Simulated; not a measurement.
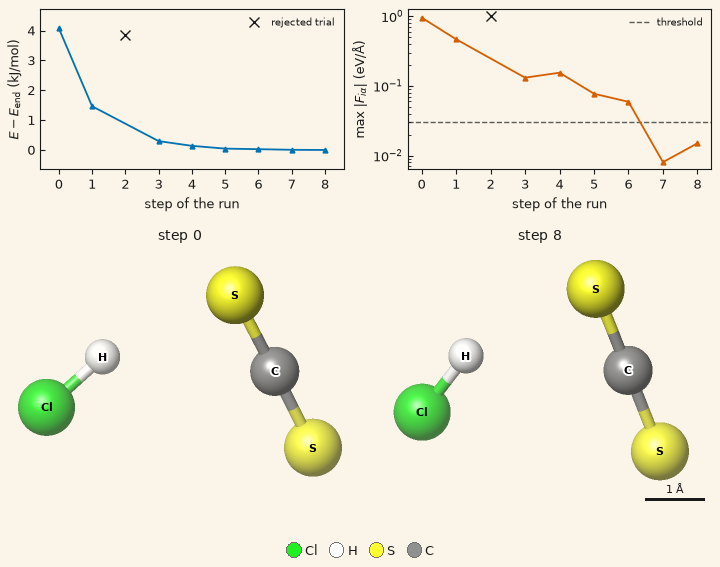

First and last geometry of a relaxation of CHClS2 (coarse preliminary run), with the history of the run. Style: ball-and-stick. Shown at a tilt.

Computed with an electronic-structure code, RKS PBE-D4/def2-SVP.

Input file:
```yaml
crystal:
  periodic: [false, false, false]
  atoms:
    - {symbol: Cl, position_ang: [-0.299900, 0.276500, -2.555600]}
    - {symbol: H, position_ang: [0.285500, -0.301100, -1.571300]}
    - {symbol: S, position_ang: [-1.443600, 0.227500, 1.882900]}
    - {symbol: C, position_ang: [0.004400, 0.005300, 1.383400]}
    - {symbol: S, position_ang: [1.453500, -0.208300, 0.860500]}
basis:
  gaussian: {orbitals: def2-SVP}
hamiltonian: {xc: pbe, dispersion: d4}
relax: {f_tol: 0.03, max_steps: 250}
```

Command:
```bash
dft run in.yaml --threads 4 --pin off --events-out ev --progress --plain --max-ram 9574MiB
```

Question: Read the history and describe the run.

Answer: It converged. The largest move after the best rigid fit is that of Cl1, 0.34 Å. By element the largest moves are Cl 0.34 Å, H 0.30 Å, S 0.23 Å, C 0.12 Å. Near-neighbour distances that change, for instance: C4–S5 1.555 → 1.576 Å, Cl1–H2 1.283 → 1.303 Å, S3–C4 1.548 → 1.565 Å. The energy falls by 4.08 kJ/mol in 7 accepted moves (8 points after the start). The largest force component goes from 0.96 to 0.015 eV/Å. The line search rejected the trial step at point 2 of the run, counted from 0.

| step | E − E(0), kJ/mol | largest force component, eV/Å | note |
| --- | --- | --- | --- |
| 0 | 0.00 | 0.9573 |  |
| 1 | -2.61 | 0.4682 |  |
| 2 | -0.23 | 1.0070 | rejected |
| 3 | -3.78 | 0.1314 |  |
| 4 | -3.94 | 0.1548 |  |
| 5 | -4.03 | 0.0773 |  |
| 6 | -4.05 | 0.0592 |  |
| 7 | -4.07 | 0.0081 |  |
| 8 | -4.08 | 0.0150 |  |

Limits of the set-up: the start holds two separate molecules, 2.7 Å apart at their closest, whose relative position is a soft coordinate.

Time and hardware: the run behind this (5 atoms in its input) took 5.5 s (wall time) on 4 threads of Arm Neoverse V2. The host was shared with other jobs. The program was a development build.
